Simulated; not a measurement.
A series of calculations on BNH$_{4}$ClF

## 1. Relaxation

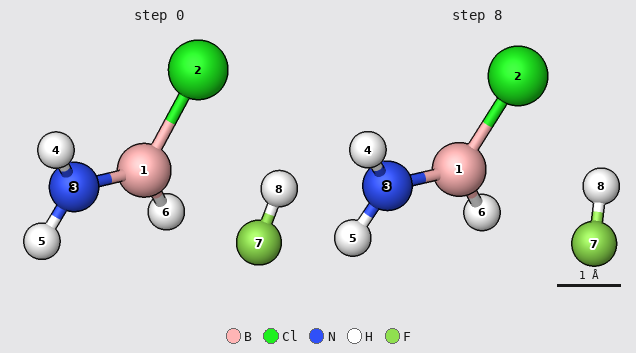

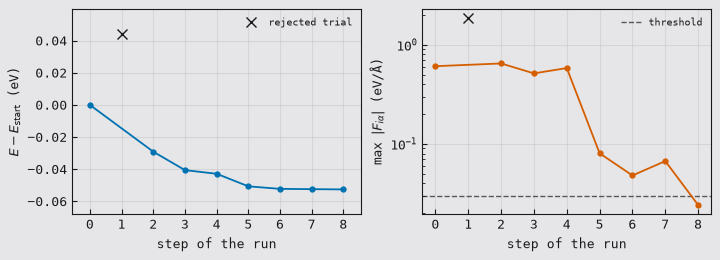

First and last geometry of a relaxation of BNH$_{4}$ClF, with the history of the run. Style: ball-and-stick. Shown at a tilt.

The run was meant to prepare an end point of a later path (reaction) calculation, from a guessed geometry; whether the relaxed structure still is that end point isn't judged here.

Theory: RKS PBE0-D4/6-31G*.

Input file:
```yaml
crystal:
  periodic: [false, false, false]
  atoms:
    - { symbol: B, position_ang: [0.052569, -0.144964, -0.073567] }
    - { symbol: Cl, position_ang: [0.041389, -0.778616, 1.652145] }
    - { symbol: "N", position_ang: [1.259307, -0.188397, -0.748137] }
    - { symbol: H, position_ang: [2.127308, -0.45065, -0.305626] }
    - { symbol: H, position_ang: [1.348475, 0.160413, -1.68965] }
    - { symbol: H, position_ang: [-0.986861, 0.1406, -0.570145] }
    - { symbol: F, position_ang: [0.073003, 2.203381, 0.863415] }
    - { symbol: H, position_ang: [0.12821, 1.786931, 1.692265] }
basis:
  gaussian: { orbitals: "6-31G*" }
hamiltonian:
  xc: pbe0
  dispersion: d4
relax:
  f_tol: 0.03
  max_steps: 50
```

Launched with:
```bash
dft run input.yaml --threads 1 --pin off --max-ram 2048MiB --backend cpu --events-out ev --progress --plain --runs-dir out
```

**Did the run converge, and what did it change?**

It converged. After 7 accepted moves (8 points after the start) the energy has fallen by 0.053 eV. Largest force component: 0.61 eV/Å at the start, 0.024 eV/Å at the end. The line search rejected the trial step at point 1 of the run, counted from 0. The atom that moves furthest after the best rigid fit is F7 (0.31 Å). Largest moves by element: F 0.31 Å, H 0.17 Å, Cl 0.13 Å, N 0.08 Å, B 0.05 Å. Among the contacts that change: B1–Cl2 1.838 → 1.796 Å, F7–H8 0.929 → 0.936 Å.

Limits of the set-up: the start holds two separate molecules, 2.5 Å apart at their closest, whose relative position is a soft coordinate.

## 2. Relaxation

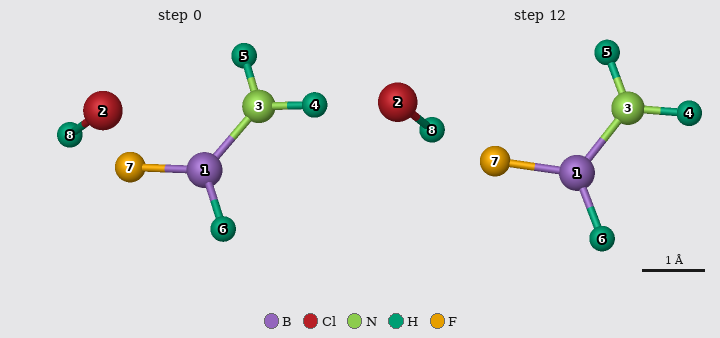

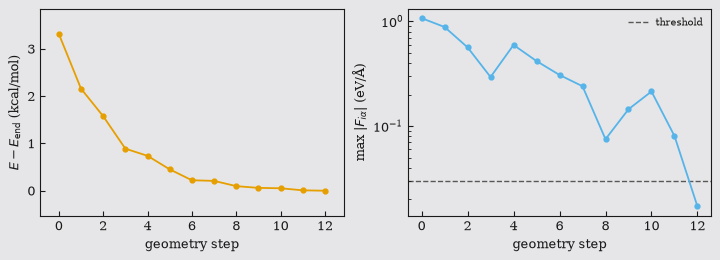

First and last geometry of a relaxation of BNH4ClF, with the history of the run. A ball-and-stick model, seen at a tilt.

The run was meant to prepare an end point of a later path (reaction) calculation, from a guessed geometry; whether the relaxed structure still is that end point isn't judged here.

Computed with an electronic-structure code, RKS PBE0-D4/6-31G*. Set-up: no spin polarisation; force threshold 0.03 eV/Å; at most 50 steps.

Q: What do the curves and the structures tell?

A: It converged. After 12 geometry steps the energy has fallen by 3.32 kcal/mol. The largest force component goes from 1.1 to 0.017 eV/Å. The largest move after the best rigid fit is that of Cl2, 1.09 Å. Largest moves by element: Cl 1.09 Å, H 0.59 Å, F 0.51 Å, B 0.21 Å, N 0.19 Å. Among the contacts that change: Cl2–H8 1.329 → 1.290 Å, B1–F7 1.339 → 1.355 Å. Cost: 45 s on 1 thread of Arm Neoverse V1, with other jobs on the host, peak memory 0.16 GiB.

## 3. Path

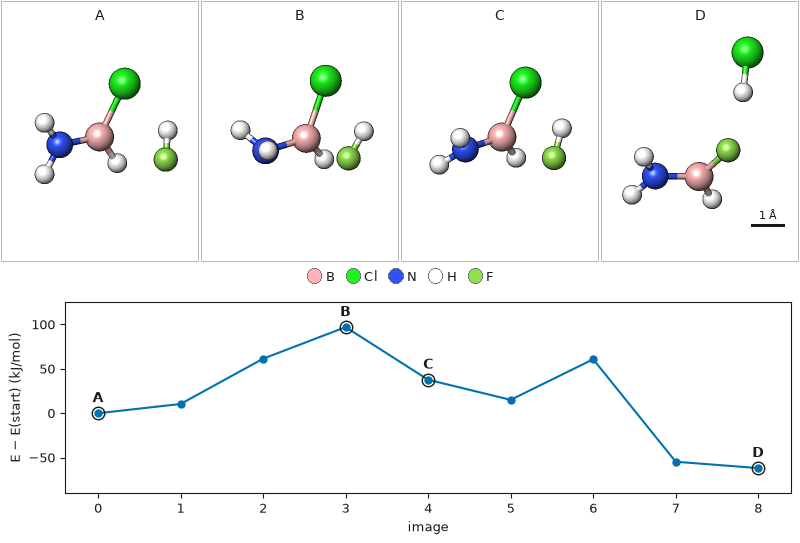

A nudged-elastic-band calculation for BNH4ClF, made up at the start of BNH3Cl and HF. Images are numbered from 0 (start) to 8 (end). Frames A to D are images 0, 3, 4, 8. Style: ball-and-stick. Shown at a tilt.

Theory: RKS PBE0-D4/6-31G* in the program. Settings: 7 movable images; climbing image; force threshold 0.03 eV/Å; iteration limit 60; starting path through a guess of the saddle point.

Q: Describe the mechanism and the energy profile.

A: Forward barrier 97.0 kJ/mol, backward barrier 158.8 kJ/mol, with image 3 at the top; the reaction energy is −61.8 kJ/mol. The profile has 2 maxima (images 3, 6) with a dip at image 5 (+15.1 kJ/mol), so the process runs in steps. The path has more than one stage, and so few images may leave a stage unresolved. Breaking: B–Cl (1.80 → 4.06 Å), F–H (0.94 → 1.91 Å). Forming: B–F (2.85 → 1.36 Å), Cl–H (2.38 → 1.29 Å). The band converged in 42 iterations. The largest component of the band force went from 8 to 0.03 eV/Å. The climbing image converged on the top of the path. Its vibrational analysis gives one imaginary mode (497i cm⁻¹), as a transition state must have.

Limits of the set-up: the start holds two separate molecules, 2.4 Å apart at their closest, whose relative position is a soft coordinate.
